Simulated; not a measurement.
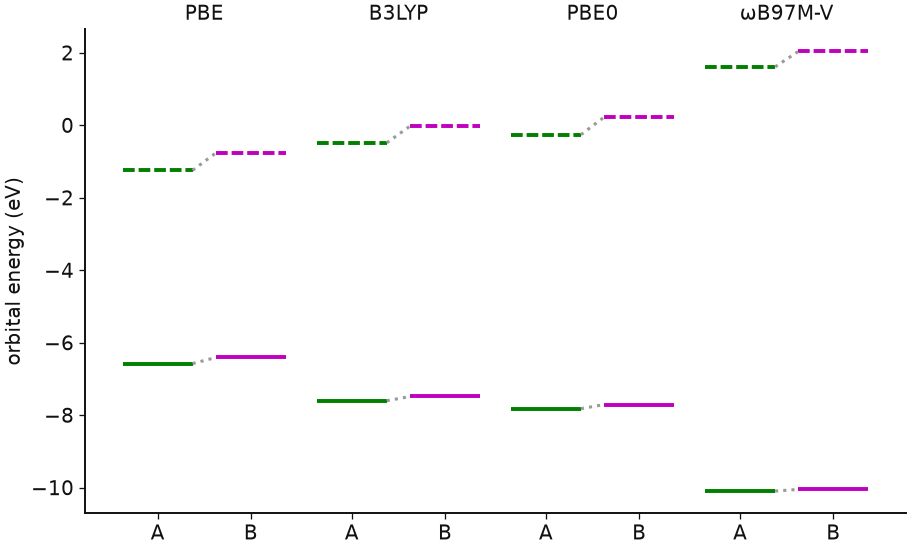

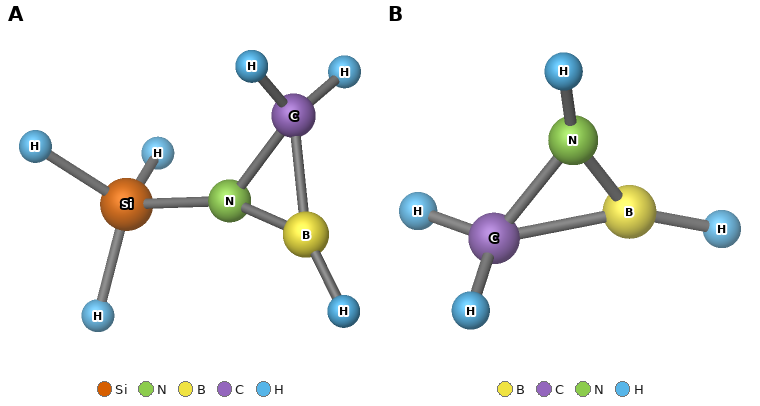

One change: A, CH₆BNSi (SMILES [SiH3]N1BC1), becomes B, CH₄BN (SMILES B1CN1). SiH₃ on N is replaced by H. HOMO (solid) and LUMO (dashed) computed in def2-TZVPP at PBE0-D4/def2-TZVP geometries, both minima by their frequencies, gas phase. Empty levels above zero depend strongly on the basis.

Question: What does the change do to HOMO and LUMO?

Answer: PBE: the HOMO rises by 0.17 eV, the LUMO rises by 0.48 eV, and the separation goes from 5.33 to 5.65 eV. B3LYP: the HOMO rises by 0.12 eV, the LUMO rises by 0.46 eV, and the separation goes from 7.12 to 7.46 eV. PBE0: the HOMO rises by 0.11 eV, the LUMO rises by 0.49 eV, and the separation goes from 7.56 to 7.94 eV. ωB97M-V: the HOMO rises by 0.05 eV, the LUMO rises by 0.43 eV, and the separation goes from 11.71 to 12.09 eV.

Question: Do the functionals agree on the effect?

Answer: They agree on the direction for both levels; the HOMO shift lies between 0.05 and 0.17 eV and the LUMO shift between 0.43 and 0.49 eV, while the separations themselves differ by up to 6.4 eV between functionals.
